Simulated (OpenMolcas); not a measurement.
# Excited-state calculation of CH2N2 (part 1 of 2)

- system: CH2N2, SMILES N#CN
- method: CASSCF/ANO-RCC-VDZ, DKH2 (OpenMolcas 26.06)

The geometry comes from this level: PBE0-D4/def2-TZVP.

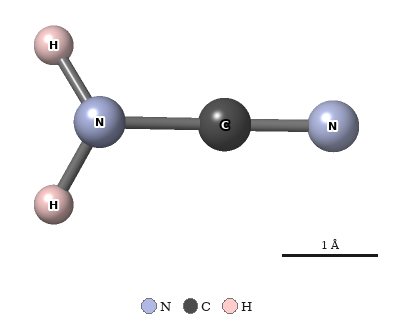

**Figure 1.** The input geometry (ball-and-stick view, seen on its broad side).

**Summary**

- outcome: converged
- total energy: −147.948571 hartree
- CASSCF energy: −147.948571 hartree
- basis functions: 31
- hardware: 1 thread of Arm Neoverse V1, 24 GiB of memory available, shared host
- wall time: 4.8 s
- peak memory: 0.38 GiB

**The input**
```
&gateway
 coord
 coord.xyz
 basis
 ANO-RCC-VDZ
 group
 NoSym

&seward

&rasscf
 fileorb
 $CurrDir/step1.ScfOrb
 spin
 1
 nactel
 4 0 0
 inactive
 9
 ras2
 4
 ciroot
 5 5 1
 orblisting
 Few
 orbappear
 Compact
```

**File coord.xyz**
```
5

N      0.447810    -1.270520     1.345510
C      0.216740    -0.523780     0.496350
N     -0.007960     0.313840    -0.518670
H     -0.900000     0.205110    -0.976640
H      0.243420     1.275350    -0.346570
```

Run as:
```bash
export MOLCAS_MEM=1860
pymolcas step2.inp > step2.log
```

**What the program printed**
```
--- Start Module: gateway ---

                                              &GATEWAY

                       available to each process: 1.9 GB of memory, 1 thread

++    Symmetry information:
      ---------------------

                    Character Table for C1

                             E
                    a        1  x, y, xy, Rz, z, xz, Ry, yz, Rx, I
--

++    Basis set information:
      ----------------------

      Basis set label: N.ANO-RCC...3S2P.

      Electronic valence basis set:
      ------------------
      Associated Effective Charge   7.000000 au
      Associated Actual Charge      7.000000 au
      Nuclear Model: Point charge

      Shell  nPrim  nBasis  Cartesian Spherical Contaminant
         s      14       3        X
         p       9       2        X

      Basis set label: C.ANO-RCC...3S2P.

      Electronic valence basis set:
      ------------------
      Associated Effective Charge   6.000000 au
      Associated Actual Charge      6.000000 au
      Nuclear Model: Point charge

      Shell  nPrim  nBasis  Cartesian Spherical Contaminant
         s      14       3        X
         p       9       2        X

      Basis set label: N.ANO-RCC...3S2P.

      Electronic valence basis set:
      ------------------
      Associated Effective Charge   7.000000 au
      Associated Actual Charge      7.000000 au
      Nuclear Model: Point charge

      Shell  nPrim  nBasis  Cartesian Spherical Contaminant
         s      14       3        X
         p       9       2        X

      Basis set label: H.ANO-RCC...2S.

      Electronic valence basis set:
      ------------------
      Associated Effective Charge   1.000000 au
      Associated Actual Charge      1.000000 au
      Nuclear Model: Point charge

      Shell  nPrim  nBasis  Cartesian Spherical Contaminant
         s       8       2        X
--

++    Molecular structure info:
      -------------------------

                    ************************************************
                    **** Cartesian Coordinates / bohr, angstrom ****
                    ************************************************

     Center  Label                x              y              z                     x              y              z
        1      N1               0.846238      -2.400935       2.542645              0.447810      -1.270520       1.345510
        2      C2               0.409579      -0.989801       0.937966              0.216740      -0.523780       0.496350
        3      N3              -0.015042       0.593072      -0.980144             -0.007960       0.313840      -0.518670
        4      H4              -1.700754       0.387602      -1.845582             -0.900000       0.205110      -0.976640
        5      H5               0.459997       2.410062      -0.654922              0.243420       1.275350      -0.346570

                    ***************************************
                    *    InterNuclear Distances / bohr    *
                    ***************************************

               1 N1            2 C2            3 N3            4 H4            5 H5
    1 N1       0.000000
    2 C2       2.181047        0.000000
    3 N3       4.702757        2.522882        0.000000
    4 H4       5.789615        3.754847        1.905997        0.000000
    5 H5       5.789587        3.754850        1.906013        3.190119        0.000000

                    *******************************************
                    *    InterNuclear Distances / angstrom    *
                    *******************************************

               1 N1            2 C2            3 N3            4 H4            5 H5
    1 N1       0.000000
    2 C2       1.154161        0.000000
    3 N3       2.488592        1.335052        0.000000
    4 H4       3.063732        1.986980        1.008610        0.000000
    5 H5       3.063717        1.986981        1.008619        1.688138        0.000000

                    **************************************
                    *    Valence Bond Angles / degree    *
                    **************************************
                          Atom centers                 Phi
                      1 N1       2 C2       3 N3       177.43
                      2 C2       3 N3       4 H4       115.24
                      2 C2       3 N3       5 H5       115.24
                      4 H4       3 N3       5 H5       113.62

           ***************************************************************
           *              Valence Dihedral Angles / degree               *
           ***************************************************************
                    Atom centers                       Phi1     Phi2     Theta
           1 N1       2 C2       3 N3       4 H4        177.43   115.24   112.33
           1 N1       2 C2       3 N3       5 H5        177.43   115.24  -112.27
--

            Nuclear Potential Energy             59.59652029 au

--- Stop Module: gateway /rc=_RC_ALL_IS_WELL_ ---

--- Start Module: seward ---

                                              &SEWARD

                       available to each process: 1.9 GB of memory, 1 thread

               SEWARD will generate:
                  Multipole Moment integrals up to order  2
                  Kinetic Energy integrals
                  Nuclear Attraction integrals (point charge)
                  One-Electron Hamiltonian integrals
                  Velocity integrals
                  Relativistic Douglas-Kroll-Hess integrals:
                    - Parametrization         : EXP
                    - DKH order of Hamiltonian: 2
                    - DKH order of Properties : 0
                         - multipole moment operators
                         - electric potential operators
                         - contact operators
                  Orbital angular momentum around (  0.3642  -0.8180   0.7286 )
                  Velocity quadrupole around (  0.3642  -0.8180   0.7286 )
                  Atomic mean-field integrals
                  Two-Electron Repulsion integrals

                   Integrals are discarded if absolute value <: 1.00E-14
                   Integral cutoff threshold is set to       <: 1.00E-16

            Nuclear Potential Energy             59.59652029 au

      Basis set specifications :
      Symmetry species         a
      Basis functions           31

--- Stop Module: seward /rc=_RC_ALL_IS_WELL_ ---
--- Module seward spent 1 second ---

--- Start Module: rasscf ---

                                              &RASSCF

                       available to each process: 1.9 GB of memory, 1 thread

      Header of the ONEINT file:
      --------------------------

      OrdInt status: non-squared

      Cartesian coordinates in angstrom:
      -----------------------------------------------------
      No.  Label        X            Y            Z
      -----------------------------------------------------
       1   N1         0.44781000  -1.27052000   1.34551000
       2   C2         0.21674000  -0.52378000   0.49635000
       3   N3        -0.00796000   0.31384000  -0.51867000
       4   H4        -0.90000000   0.20511000  -0.97664000
       5   H5         0.24342000   1.27535000  -0.34657000
      -----------------------------------------------------
      Nuclear repulsion energy =   59.59652029

++    Wave function specifications:
      -----------------------------

      Number of closed shell electrons          18
      Number of electrons in active shells       4
      Max number of holes in RAS1 space          0
      Max nr of electrons in RAS3 space          0
      Number of inactive orbitals                9
      Number of active orbitals                  4
      Number of secondary orbitals              18
      Spin quantum number                      0.0
      State symmetry                             1
--

++    Orbital specifications:
      -----------------------

      Symmetry species                           1
                                                 a
      Frozen orbitals                            0
      Inactive orbitals                          9
      Active orbitals                            4
      RAS1 orbitals                              0
      RAS2 orbitals                              4
      RAS3 orbitals                              0
      Secondary orbitals                        18
      Deleted orbitals                           0
      Number of basis functions                 31
--

++    CI expansion specifications:
      ----------------------------

      Number of CSFs                            20
      Number of spin combinations               21
      Number of determinants                    36
      Number of root(s) required                 5
      Root chosen for geometry opt.              5
      CI roots used                              1     2     3     4     5
      weights                                0.200 0.200 0.200 0.200 0.200
      highest root included in the CI            5
      max. size of the explicit Hamiltonian     20
--

++    Optimization specifications:
      ----------------------------

      RASSCF algorithm: Conventional
      Maximum number of macro iterations       200
      Maximum number of SX iterations          100
      Threshold for RASSCF energy            1.000E-08
      Threshold for max MO rotation          1.000E-01
      Threshold for max BLB element          1.000E-04
      Level shift parameter                  5.000E-01
      Make Quasi-Newton update
--

      The MO-coefficients are taken from the file:
      step1.ScfOrb
      Title: SCF orbitals

      Total molecular charge    0.00

      ************************************************************************************************************************
      *                                            Wave function control section                                             *
      ************************************************************************************************************************

                                         RASSCF iterations: Energy and convergence statistics
                                         ----------------------------------------------------

          iter iter root      energy       change     param      element    value   shift minimum  type update hh:mm:ss
 Nr of preliminary CI iterations:   1
        1   1   19    0  -147.65598153    0.00E+00  -6.20E-02    9  17 1  6.84E-02*  0.35   0.00    SX    NO    0:00:00
        2   1    8    0  -147.68040143   -2.44E-02* -2.29E-02    8  15 1  2.37E-02*  0.30   0.00    SX    NO    0:00:00
        3   1    7    0  -147.68271212   -2.31E-03*  1.87E-02   11  15 1  1.52E-02*  0.30   0.00    SX    NO    0:00:00
        4   1    6    0  -147.68342925   -7.17E-04* -1.42E-02    8  15 1  7.58E-03*  0.30   0.00    SX    NO    0:00:00
        5   1    6    0  -147.68375948   -3.30E-04*  2.91E-02   11  15 1  4.71E-03*  0.30   1.48    QN   YES    0:00:00
        6   1    6    0  -147.68409408   -3.35E-04* -3.93E-02   10  14 1  2.95E-03*  0.30   1.79    QN   YES    0:00:00
        7   1    6    0  -147.68431804   -2.24E-04*  3.94E-02    8  15 1 -3.56E-03*  0.30   1.58    QN   YES    0:00:00
        8   1    6    0  -147.68447309   -1.55E-04*  6.17E-02    8  15 1 -3.97E-03*  0.29   2.31    QN   YES    0:00:00
        9   1    5    0  -147.68467293   -2.00E-04*  7.60E-02   11  15 1 -3.64E-03*  0.29   2.50    LS   YES    0:00:00
       10   1    6    0  -147.68475730   -8.44E-05*  2.32E-02   11  15 1 -4.43E-03*  0.29   1.03    QN   YES    0:00:00
       11   1    5    0  -147.68488062   -1.23E-04*  3.23E-02   11  15 1 -2.66E-03*  0.29   2.50    LS   YES    0:00:00
       12   1    6    0  -147.68498500   -1.04E-04*  6.28E-02    8  11 1  1.53E-03*  0.29   1.88    QN   YES    0:00:00
       13   1    6    0  -147.68509068   -1.06E-04*  7.89E-02    8  15 1  2.22E-03*  0.28   2.50    LS   YES    0:00:00
       14   1    5    0  -147.68514510   -5.44E-05* -5.73E-02    8  15 1  3.51E-03*  0.28   1.10    QN   YES    0:00:00
       15   1    5    0  -147.68523173   -8.66E-05* -7.31E-02    8  15 1  2.95E-03*  0.28   2.50    LS   YES    0:00:00
       16   1    5    0  -147.68528794   -5.62E-05* -9.12E-03   11  15 1  2.64E-03*  0.28   1.24    QN   YES    0:00:00
       17   1    5    0  -147.68533941   -5.15E-05* -1.92E-02   13  22 1  9.80E-04*  0.28   1.02    QN   YES    0:00:00
       18   1    5    0  -147.68535241   -1.30E-05* -5.99E-03    8  15 1 -7.74E-04*  0.28   1.53    QN   YES    0:00:00
       19   1    4    0  -147.68535786   -5.45E-06* -2.25E-03   11  15 1  1.84E-04*  0.28   1.01    QN   YES    0:00:00
       20   1    4    0  -147.68535824   -3.82E-07* -7.22E-03    8  15 1 -3.10E-04*  0.28   1.53    QN   YES    0:00:00
       21   1    4    0  -147.68535793    3.08E-07* -2.62E-03    6  16 1  3.39E-04*  0.28   0.48    LS   YES    0:00:00
       22   1    4    0  -147.68535853   -5.99E-07* -3.89E-03    9  29 1 -3.31E-04*  0.28   2.50    LS   YES    0:00:00
       23   1    4    0  -147.68535840    1.33E-07* -9.81E-04    9  29 1 -4.88E-04*  0.28   0.46    QN   YES    0:00:00
       24   1    4    0  -147.68535871   -3.15E-07*  4.23E-04    9  29 1 -9.94E-05   0.28   1.18    QN   YES    0:00:00
       25   1    4    0  -147.68535874   -3.10E-08* -4.51E-04    9  29 1 -1.35E-04*  0.28   1.41    QN   YES    0:00:00
       26   1    4    0  -147.68535873    1.42E-08* -1.65E-04    8  15 1  1.03E-04*  0.28   0.48    LS   YES    0:00:00
       27   1    4    0  -147.68535876   -3.45E-08* -2.47E-04   11  15 1 -4.26E-05   0.28   2.50    LS   YES    0:00:00
       28   1    4    0  -147.68535875    1.13E-08*  1.08E-04    9  29 1 -1.50E-04*  0.28   0.40    QN   YES    0:00:00
       29   1    4    0  -147.68535878   -2.29E-08*  8.52E-05    9  29 1 -4.23E-05   0.28   1.34    QN   YES    0:00:00
       30   1    4    0  -147.68535878   -5.57E-09   2.78E-04    9  29 1 -3.77E-05   0.28   1.48    QN   YES    0:00:00
      Convergence after 30 iterations
       31   1    4    0  -147.68535878   -3.73E-09   2.78E-04    9  29 1  2.82E-05   0.28   1.48    QN   YES    0:00:00

      ************************************************************************************************************************
                                                      Wave function printout:
                       occupation of active orbitals, and spin coupling of open shells (u,d: Spin up or down)
      ************************************************************************************************************************

      Note: transformation to natural orbitals
      has been made, which may change the order of the CSFs.

      printout of CI-coefficients larger than  0.05 for root  1
      energy=    -147.948571
      conf/sym  1111     Coeff  Weight
             1  2200   0.97881 0.95807
             5  u20d  -0.16286 0.02652
            14  0202  -0.12345 0.01524

      printout of CI-coefficients larger than  0.05 for root  2
      energy=    -147.694113
      conf/sym  1111     Coeff  Weight
             2  2ud0   0.99408 0.98819
            19  0ud2  -0.10311 0.01063

      printout of CI-coefficients larger than  0.05 for root  3
      energy=    -147.677378
      conf/sym  1111     Coeff  Weight
             3  2u0d   0.99993 0.99987

      printout of CI-coefficients larger than  0.05 for root  4
      energy=    -147.625506
      conf/sym  1111     Coeff  Weight
             4  u2d0  -0.99885 0.99770

      printout of CI-coefficients larger than  0.05 for root  5
      energy=    -147.481226
      conf/sym  1111     Coeff  Weight
             1  2200  -0.15761 0.02484
             5  u20d  -0.98430 0.96884
             8  2002  -0.05581 0.00311
            14  0202   0.05398 0.00291

      Natural orbitals and occupation numbers for root  1
      sym 1:   1.963332   1.999710   0.000076   0.036882

      Natural orbitals and occupation numbers for root  2
      sym 1:   1.977627   0.992741   1.007173   0.022459

      Natural orbitals and occupation numbers for root  3
      sym 1:   1.999914   1.000001   0.000129   0.999955

      Natural orbitals and occupation numbers for root  4
      sym 1:   1.000373   1.999022   0.999972   0.000633

      Natural orbitals and occupation numbers for root  5
      sym 1:   1.148977   1.993500   0.000492   0.857032

      ************************************************************************************************************************
      *                                                    Final results                                                     *
      ************************************************************************************************************************

++    Final optimization conditions:
      ------------------------------

      Average CI energy                            -147.68535878
      RASSCF energy for state  5                   -147.48122610
      Super-CI energy                                -0.00000000
      RASSCF energy change                           -0.00000000
      Max change in MO coefficients               3.444E-04
      Max non-diagonal density matrix element     2.785E-04
      Maximum BLB matrix element                  2.821E-05
      (orbital pair   9,  29 in symmetry   1)
      Norm of electronic gradient            1.457E-01
--

      Final state energy(ies):
      ------------------------

::    RASSCF root number  1 Total energy:   -147.94857074
::    RASSCF root number  2 Total energy:   -147.69411276
::    RASSCF root number  3 Total energy:   -147.67737818
::    RASSCF root number  4 Total energy:   -147.62550614
::    RASSCF root number  5 Total energy:   -147.48122610

++    Molecular orbitals:
      -------------------

      Pseudonatural active orbitals and approximate occupation numbers

      MOLECULAR ORBITALS FOR SYMMETRY SPECIES 1: a
```
